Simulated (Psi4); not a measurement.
**H4SSi (Si(SH)H3): a chain of runs**

Aim: a geometry optimisation (BLYP-D4/aug-cc-pVDZ), then the harmonic vibrations, then the energy (MP2/cc-pVTZ) of H4SSi (Si(SH)H3). 

The calculation is run with Psi4 1.11.

## (1) Starting point

H4SSi has 6 atoms, charge 0, and is taken as a singlet. As SMILES, `[H][Si]([H])([H])S`. The shape comes from GFN2-xTB, which is rough for such elements, and wasn't checked as a minimum. The run starts from this shape.

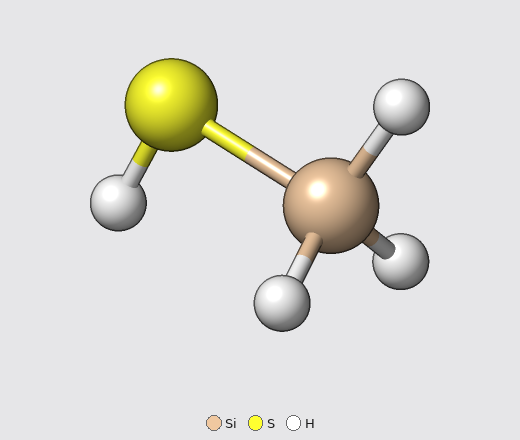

The structure, seen from a chosen angle (silicon light orange, sulfur yellow, hydrogen white).

## (2) A structure relaxation at BLYP-D4/aug-cc-pVDZ (density fitting) (run 1)

File calc.py:

```python
import psi4

psi4.set_memory(1600000000)
psi4.set_num_threads(1)
psi4.core.set_output_file('psi4.out', False)

mol = psi4.geometry("""
0 1
Si     0.38023179    -0.02747662    -1.02910705
S      0.47946131     0.03745437     3.02633970
H     -1.99708147     0.11321349     3.39251193
H      3.03491905    -0.03909843    -1.71955629
H     -0.95096688     2.23101066    -1.87113122
H     -0.94656382    -2.31510348    -1.79905707
units bohr
""")

options = {'basis': 'aug-cc-pVDZ', 'geom_maxiter': 60}
psi4.set_options(options)

e, wfn = psi4.optimize("blyp-d4", return_wfn=True)
print('E =', round(e, 9))
mol.save_xyz_file('final.xyz', False)
for k, v in sorted(psi4.core.scalar_variables().items()):
    print(f'{k:45s} {v:18.10f}')
```

Started as:

```sh
$ python calc.py
```

psi4.out:

```text
gradient() will perform analytic gradient computation.

   => Loading Basis Set <=

    Name: AUG-CC-PVDZ
    Role: ORBITAL
    Keyword: BASIS

   => BLYP-D4(BJ,EEQ)ATM: Empirical Dispersion <=

        a1 =       0.444889
        a2 =       4.093301
       alp =      16.000000
        s6 =       1.000000
        s8 =       2.340767
        s9 =       1.000000
        ga =       3.000000
        gc =       2.000000
        wf =       6.000000

         ---------------------------------------------------------
                                   SCF
                              RKS Reference
                        1 Threads,   1525 MiB Core
         ---------------------------------------------------------

  ==> Geometry <==

[... 154 lines left out ...]
   @DF-RKS iter   5:  -690.08808532126170   -2.54158e-04   6.76776e-05 DIIS
[... 199 lines left out ...]
	   Step    Total Energy     Delta E     Max Force     RMS Force      Max Disp      RMS Disp   ~
[... 177 lines left out ...]
    Total Energy =                       -690.0926009178240292
[... 240 lines left out ...]
    Nuclear Repulsion Energy =             87.2395266774130391
[... 226 lines left out ...]
   @DF-RKS iter   6:  -690.09268567439415   -9.69749e-11   2.49953e-08 DIIS
[... 240 lines left out ...]
   @DF-RKS iter   1:  -690.09268611276309   -1.48092e-04   4.43810e-06 DIIS
[... 169 lines left out ...]
	  Convergence Criteria     1.00e-06 *    3.00e-04 *             o    1.20e-03 *             o
[... 4 lines left out ...]
Next Geometry in Ang
	Fragment 1 (Ang)

	   Si  -0.0215521100  -0.0228727201  -1.1114297342
	    S   0.0606057990   0.0231344553   1.0842557509
	    H  -1.2974520797   0.0326675443   1.2563647637
	    H   1.4141530137  -0.0368295909  -1.5384036769
	    H  -0.7144441868   1.1929258084  -1.6535678161
	    H  -0.7226990263  -1.2555849610  -1.6023755175

    Final optimized geometry and variables:
    Molecular point group: c1
    Full point group: C1

    Geometry (in Bohr), charge = 0, multiplicity = 1:

    SI          -0.041069232655    -0.043756163995    -2.100359958004
    S            0.114584475639     0.042204412347     2.048643717679
    H           -2.451481933696     0.064387592160     2.375537417128
    H            2.672348240655    -0.069159761637    -2.906189987708
    H           -1.351017198909     2.253547009143    -3.124436431008
    H           -1.364837846548    -2.373002246108    -3.030363627344

[set-up sections that repeat, and orbital energies of the middle runs, are left out above]
```

On the terminal:

```text
Some dependencies such as QCElemental have not yet finished migration to pydantic v2. If issues are encountered please downgrade pydantic or upgrade QCElemental as appropriate
	Previous geometry is closer to target in internal coordinates, so using that one.

	Best geometry has RMS(Delta(q)) = 4.83e-07

Optimizer: Optimization complete!
E = -690.092686247
BLYP-D4(BJ,EEQ)ATM DISPERSION CORRECTION ENERGY      -0.0078390545
CURRENT ENERGY                                   -690.0926862470
CURRENT REFERENCE ENERGY                         -690.0926862470
DD SOLVATION ENERGY                                 0.0000000000
DFT FUNCTIONAL TOTAL ENERGY                      -690.0848471925
DFT TOTAL ENERGY                                 -690.0926862470
DFT VV10 ENERGY                                     0.0000000000
DFT XC ENERGY                                     -48.0055340684
DISPERSION CORRECTION ENERGY                       -0.0078390545
GRID ELECTRONS ALPHA                               17.0000053552
GRID ELECTRONS BETA                                17.0000053552
GRID ELECTRONS TOTAL                               34.0000107105
NUCLEAR REPULSION ENERGY                           87.1831196811
ONE-ELECTRON ENERGY                             -1126.7733864155
OPTIMIZATION ITERATIONS                             5.0000000000
PCM POLARIZATION ENERGY                             0.0000000000
PE ENERGY                                           0.0000000000
SCF ITERATION ENERGY                             -690.0926862470
SCF ITERATIONS                                      6.0000000000
SCF TOTAL ENERGY                                 -690.0926862470
TWO-ELECTRON ENERGY                               397.5109536103
XC GRID RADIAL POINTS                              75.0000000000
XC GRID SPHERICAL POINTS                          302.0000000000
XC GRID TOTAL POINTS                           132142.0000000000
```

Wall time 75 s (1 thread of AMD EPYC, shared host); peak memory 0.66 GiB.

Step by step:

| step | energy from the first frame kept (eV) | largest force (eV/Å) |
| --- | --- | --- |
| 0 | 0.0000 | 1.4967 |
| 1 | -0.1221 | 0.2033 |
| 2 | -0.1244 | 0.0338 |
| 3 | -0.1244 | 0.0090 |
| 4 | -0.1245 | 0.0020 |

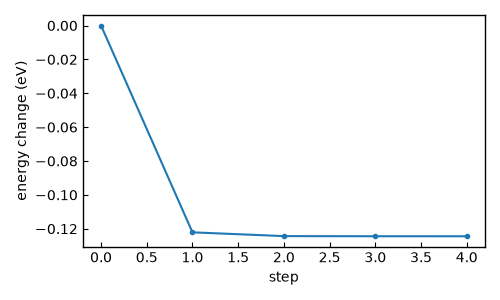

Energy along the run.

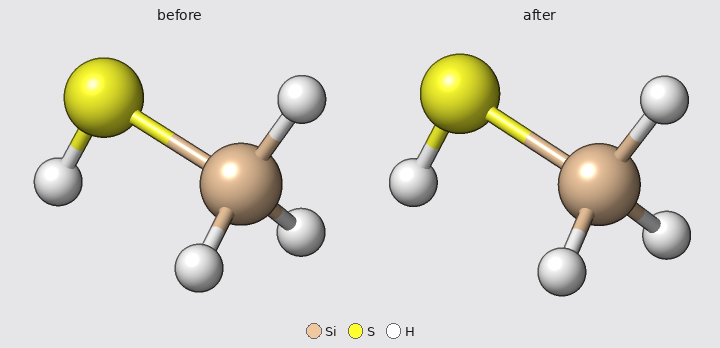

Before and after, at one scale.

After the run. Bond lengths: Si1–S2 2.198 Å, S2–H3 1.369 Å, Si1–H4 1.498 Å, Si1–H5 1.501 Å, Si1–H6 1.501 Å. Angles: Si1–S2–H3 95.1°, S2–Si1–H4 104.4°, S2–Si1–H5 111.2°, S2–Si1–H6 111.2°, H4–Si1–H5 110.3°, H4–Si1–H6 110.3°, H5–Si1–H6 109.3°.

## (3) The harmonic vibrations at BLYP-D4/aug-cc-pVDZ (density fitting) (run 2)

File h4ssi.dat:

```
memory 1.6 GB

molecule {
  0 1
  Si     0.185873    -0.019692    -0.565959
  S      0.268242     0.025797     1.629599
  H     -1.089662     0.037536     1.802584
  H      1.621752    -0.033135    -0.992386
  H     -0.507321     1.195989    -1.107877
  H     -0.514635    -1.252275    -1.058096
  units angstrom
  symmetry c1
}

set {
  basis aug-cc-pVDZ
  t 298.15
  rotational_symmetry_number 1
}

result = frequencies("blyp-d4")
print_variables()
```

Started as:

```sh
$ psi4 h4ssi.dat h4ssi.out -n 1
```

h4ssi.out:

```text
Psi4 1.11 release

         ----------------------------------------------------------
                                   FINDIF
         ----------------------------------------------------------

[... 662 lines left out ...]
   @DF-RKS iter   3:  -690.08870167742418   -1.19641e-01   7.81965e-04 ADIIS/DIIS
[... 786 lines left out ...]
   @DF-RKS iter   6:  -690.09268409896697   -3.22071e-05   1.73400e-05 DIIS
[... 786 lines left out ...]
   @DF-RKS iter   9:  -690.09268553107449   -2.03681e-09   1.26902e-07 DIIS
[... 776 lines left out ...]
    Final Occupation by Irrep:
[... 870 lines left out ...]
   @DF-RKS iter   1:  -689.98530543356799   -2.33552e-01   4.15684e-03 ADIIS/DIIS
[... 786 lines left out ...]
   @DF-RKS iter   4:  -690.09237236273179   -3.67043e-03   2.21298e-04 ADIIS/DIIS
[... 913 lines left out ...]
  "SCF DIPOLE"                                      =>      -0.295496877292 ... -0.322496015662 1 by 3
[... 3 lines left out ...]
    Psi4 run time: 0:07:53.25

[set-up sections that repeat, and orbital energies of the middle runs, are left out above]
```

Standard output:

```text
Warning: used thermodynamics relations inappropriate for low-frequency modes: ['168.3039' '467.2446' '518.2247' '595.9384']
```

It took 7.9 min on 1 thread of AMD EPYC, shared host; peak memory 0.66 GiB.

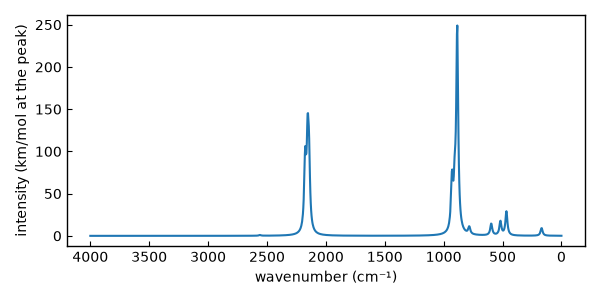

Harmonic infrared spectrum, unscaled, lines broadened by 10 cm⁻¹.

## (4) A single-point energy at MP2/cc-pVTZ (density fitting, density fitting for correlation) (run 3)

File input.in:

```
memory 1600 MB

molecule m {
  Si     0.35124906    -0.03721249    -1.06950751
  S      0.50690392     0.04874926     3.07949580
  H     -2.05916275     0.07093276     3.40639008
  H      3.06466712    -0.06261608    -1.87533775
  H     -0.95869775     2.26009166    -2.09358411
  H     -0.97251920    -2.36645678    -1.99951165
  units bohr
}

set {
  basis cc-pVTZ
  freeze_core true
}

result, w = energy('mp2', return_wfn=True)
```

Started as:

```sh
$ psi4 -n 1 input.in input.out
```

input.out:

```text
Psi4 1.11 release

    SCF Algorithm Type (re)set to DF.

   => Loading Basis Set <=

    Name: CC-PVTZ
    Role: ORBITAL
    Keyword: BASIS

         ---------------------------------------------------------
                                   SCF
                              RHF Reference
                        1 Threads,   1525 MiB Core
         ---------------------------------------------------------

  ==> Geometry <==

    Molecular point group: c1
    Full point group: C1

    Geometry (in Bohr), charge = 0, multiplicity = 1:

[... 95 lines left out ...]
   @DF-RHF iter SAD:  -688.29091611422018   -6.88291e+02   0.00000e+00
[... 4 lines left out ...]
   @DF-RHF iter   5:  -688.84447455563316   -3.85364e-05   1.04599e-05 DIIS
[... 4 lines left out ...]
   @DF-RHF iter  10:  -688.84447751280754   -1.77351e-11   6.51479e-09 DIIS
[... 35 lines left out ...]
    One-Electron Energy =               -1126.8020686882241534
[... 18 lines left out ...]
 Dipole Z            :          2.9230568           -3.3121925           -0.3891357
[... 47 lines left out ...]
	 Correlation Energy        =      -0.3108011513203736 [Eh]
[... 9 lines left out ...]
	 SCS Total Energy          =    -689.1667390213714270 [Eh]
[... 2 lines left out ...]
	total time  =          1 seconds =       0.02 minutes

    Psi4 run time: 0:00:06.68
```

Run time: 9.9 s. Hardware: 1 thread of AMD EPYC, shared host; peak memory 0.32 GiB.

## (5) Results

| quantity | value |
| --- | --- |
| run 1, BLYP-D4/aug-cc-pVDZ: total energy at the end | -690.09269 Eh |
| run 1, BLYP-D4/aug-cc-pVDZ: dipole moment | 1.11 D |
| run 1, BLYP-D4/aug-cc-pVDZ: HOMO energy | -6.07 eV |
| run 1, BLYP-D4/aug-cc-pVDZ: LUMO energy | -1.13 eV |
| run 1, BLYP-D4/aug-cc-pVDZ: HOMO–LUMO gap | 4.94 eV |
| run 1, BLYP-D4/aug-cc-pVDZ: dispersion energy | -20.58 kJ/mol |
| run 2, BLYP-D4/aug-cc-pVDZ: lowest harmonic wavenumber | 168 cm⁻¹ |
| run 2, BLYP-D4/aug-cc-pVDZ: highest harmonic wavenumber | 2560 cm⁻¹ |
| run 2, BLYP-D4/aug-cc-pVDZ: zero-point energy | 85.5 kJ/mol |
| run 2, BLYP-D4/aug-cc-pVDZ: ideal-gas entropy at 298.15 K (symmetry number 1 as used) | 65.8 cal/(mol K) |
| run 3, MP2/cc-pVTZ: total energy | -689.15528 Eh |
| run 3, MP2/cc-pVTZ: HOMO energy (Hartree–Fock orbitals) | -10.26 eV |
| run 3, MP2/cc-pVTZ: LUMO energy (Hartree–Fock orbitals) | 3.00 eV |
| run 3, MP2/cc-pVTZ: HOMO–LUMO gap (Hartree–Fock orbitals) | 13.27 eV |
| run 3, MP2/cc-pVTZ: correlation energy (10 core orbitals frozen) | -310.8 mEh |

In words: The optimisation (run 1, BLYP-D4/aug-cc-pVDZ) took 5 steps and changed the energy by -0.124 eV. All 12 modes are real, so the shape is a minimum at this level.
